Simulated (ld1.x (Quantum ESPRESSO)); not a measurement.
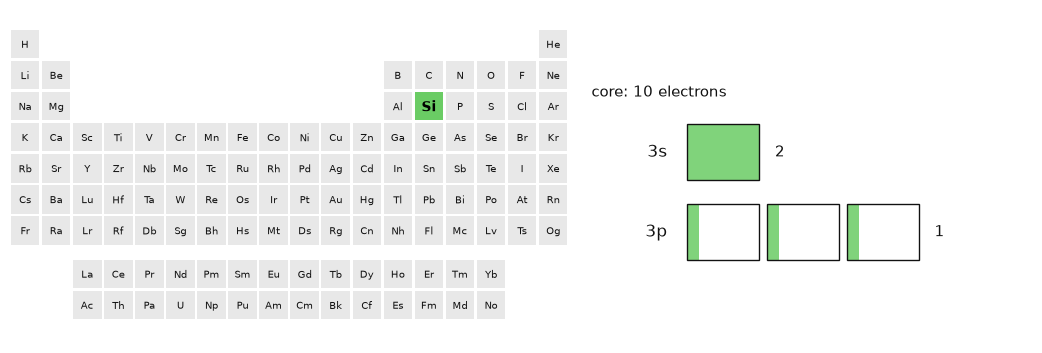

Figure 1. Left, the place of silicon in the periodic table; right, the valence shells of the reference configuration: a box for each of the 2l + 1 orbitals, shaded by the share of the shell that is filled, with the electron count at the right.

**Run report: Si, pseudopotential generation**

System: silicon (Si, Z = 14), core [Ne], reference valence 3s2 3p1 (an ion of charge +1), valence charge 4.
Method: PAW potential, PBE, fully relativistic, made with ld1.x (Quantum ESPRESSO) 7.5.

Input file:
```
 &input
   title='Si', zed=14., rel=2, dft='PBE', iswitch=3,
   config='[Ne] 3s2 3p1', rel_dist='average',
   nld=3, rlderiv=1.60, eminld=-3.0, emaxld=5.0, deld=0.02
 /
 &inputp
   pseudotype=3, lpaw=.true., tm=.true., lloc=-1, rcloc=1.05,
   nlcc=.true., new_core_ps=.true.,
   which_augfun='PSQ', rmatch_augfun=0.45,
   file_pseudopw='Si.UPF', file_wfcaegen='ae.wfc', file_wfcncgen='nc.wfc', file_beta='beta', file_chi='chi', file_wfcusgen='us.wfc'
 /
4
3S  1  0   2.00   0.00  1.15  1.45  0.0
3S  1  0   0.00  -0.85  1.15  1.45  0.0
3P  2  1   1.00   0.00  0.45  0.60  0.0
3P  2  1   0.00  -0.50  0.45  0.60  0.0
 &test
   configts(1)='3s2 3p1'
 /
```

Command:
```bash
ld1.x < Si.in > Si.out
```

Output:
```
     Program LD1 v.7.5
     --------------------------- All-electron run ----------------------------

     Si
     dirac relativistic calculation

     atomic number is 14.00
     dft =PBE   lsd =0 sic =0 latt =0  beta=0.20 tr2=1.0E-14
     Exchange-correlation= PBE
                           (   1   4   3   4   0   0   0)
     mesh =1141 r(mesh) = 100.57892 a.u. xmin = -7.00 dx = 0.01250
     1 Ry =  13.60569312 eV, c = 137.03599908

     n l j   nl                  e(Ry)          e(Ha)          e(eV)
     Spin orbit split results
     1 0 0.5 1S 1( 2.00)      -131.9660       -65.9830     -1795.4893
     2 0 0.5 2S 1( 2.00)       -10.9505        -5.4752      -148.9889
     2 1 0.5 2P 1( 2.00)        -7.7537        -3.8769      -105.4946
     2 1 1.5 2P 1( 4.00)        -7.7061        -3.8530      -104.8466
     3 0 0.5 3S 1( 2.00)        -1.3989        -0.6995       -19.0336
     3 1 0.5 3P 1( 0.33)        -0.8587        -0.4293       -11.6829
     3 1 1.5 3P 1( 0.67)        -0.8557        -0.4278       -11.6417
     Averaged results
     1 0     1S 1( 2.00)      -131.9660       -65.9830     -1795.4893
     2 0     2S 1( 2.00)       -10.9505        -5.4752      -148.9889
     2 1     2P 1( 6.00)        -7.7220        -3.8610      -105.0626
     3 0     3S 1( 2.00)        -1.3989        -0.6995       -19.0336
     3 1     3P 1( 1.00)        -0.8567        -0.4283       -11.6555

     final scf error:  5.3E-15 reached in  30 iterations

     Etot =    -579.106987 Ry,    -289.553494 Ha,   -7879.151954 eV

     Ekin =     580.832757 Ry,     290.416378 Ha,    7902.632247 eV
     Encl =   -1374.252492 Ry,    -687.126246 Ha,  -18697.657676 eV
     Eh   =     255.154423 Ry,     127.577211 Ha,    3471.552773 eV
     Exc  =     -40.841675 Ry,     -20.420838 Ha,    -555.679298 eV

     normalization and overlap integrals

     s(1S/1S) =  1.000000  <r> =   0.1113  <r2> =    0.0167  r(max) =   0.0723
     s(2S/2S) =  1.000000  <r> =   0.5677  <r2> =    0.3852  r(max) =   0.4543
     s(2P/2P) =  1.000000  <r> =   0.5357  <r2> =    0.3623  r(max) =   0.3861
     s(2P/2P) =  1.000000  <r> =   0.5379  <r2> =    0.3652  r(max) =   0.3861
     s(3S/3S) =  1.000000  <r> =   2.0573  <r2> =    4.8821  r(max) =   1.7523
     s(3P/3P) =  1.000000  <r> =   2.4540  <r2> =    7.0591  r(max) =   2.0106
     s(3P/3P) =  1.000000  <r> =   2.4603  <r2> =    7.0946  r(max) =   2.0359

     ------------------------ End of All-electron run ------------------------

     --------------------- Generating PAW atomic setup --------------------

      Generating local potential from pseudized AE potential:
      Matching radius rcloc =   1.0500

      Local pseudo, rcloc= 1.063 Estimated cut-off energy=    20.94 Ry

      Computing core charge for nlcc:

       r > 1.13 : true rho core
      Core charge pseudized with two Bessel functions
      Integrated core pseudo-charge :   4.10

     Fully relativistic calculation: |psi|^2

     Wfc 3S LC norm =  0.99995317 SC norm =  0.00004019 missing  0.00000663
     Speed at rcutus      1.022 a.u.,  v/c =  0.007458,  (v/c)^2 =  0.00005562

     Wfc 3P LC norm =  0.99996568 SC norm =  0.00003319 missing  0.00000113
     Speed at rcutus      0.441 a.u.,  v/c =  0.003217,  (v/c)^2 =  0.00001035

     Wfc 3P LC norm =  0.99996581 SC norm =  0.00002327 missing  0.00001092
     Speed at rcutus      0.449 a.u.,  v/c =  0.003279,  (v/c)^2 =  0.00001075
      Wfc-us  3S rcutus= 1.435  Estimated cut-off energy=    20.07 Ry
      Wfc-us  3S rcutus= 1.435  Estimated cut-off energy=    20.71 Ry
      Wfc-us  3P rcutus= 0.598  Estimated cut-off energy=   257.69 Ry
      Wfc-us  3P rcutus= 0.598  Estimated cut-off energy=   256.82 Ry
      Wfc-us  3P rcutus= 0.598  Estimated cut-off energy=   260.88 Ry
      Wfc-us  3P rcutus= 0.598  Estimated cut-off energy=   259.92 Ry

     Required augmentation: PSQ   radius:    0.450000

     Q pseudized with Bessel functions
     Expected ecutrho=    1334.6551 due to l1=  1   l2=  1

 %%%%%%%%%%%%%%%%%%%%%%%%%%%%%%%%%%%%%%%%%%%%%%%%%%%%%%%%%%%%%%%%%%%%%%%%%%%%%%
     Error in routine new_paw_hamiltonian (1):
     negative rho
 %%%%%%%%%%%%%%%%%%%%%%%%%%%%%%%%%%%%%%%%%%%%%%%%%%%%%%%%%%%%%%%%%%%%%%%%%%%%%%

     stopping ...
```

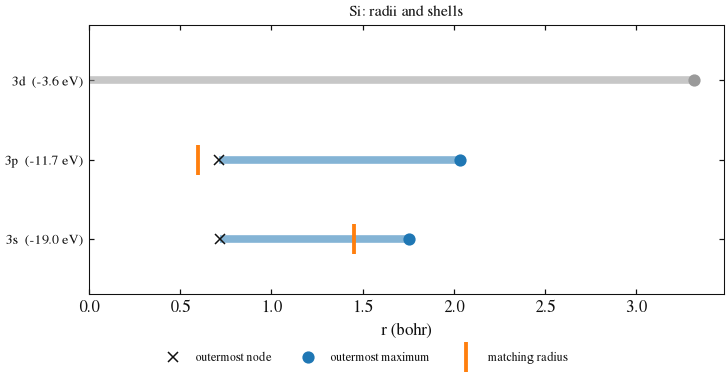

Figure 2. Outer shells of the all-electron reference atom: each bar runs from the outermost node (or the nucleus) to the outermost maximum of u(r); the tick is the radius chosen for the pseudo-wave. Shells without a tick have no pseudo-wave of their own. Levels, nodes and maxima are from ld1.x, scalar-relativistic.

- Radii against the shells: 3s: 1.45 bohr, between node and maximum; 3p: 0.60 bohr, inside the outermost node.

What the run reported:

- outcome: ended with an error
- hardware: 1 CPU thread, shared host

What went wrong:

The generator stopped with the message “new_paw_hamiltonian: negative rho”. In words: the spherical valence density built from the smooth waves and the augmentation charge turned negative at some radius. The 3p radius (0.600 bohr) lies inside the outermost all-electron node (0.713 bohr).

The run behind this lasted 0.15 s of wall time on one thread (processor not recorded).
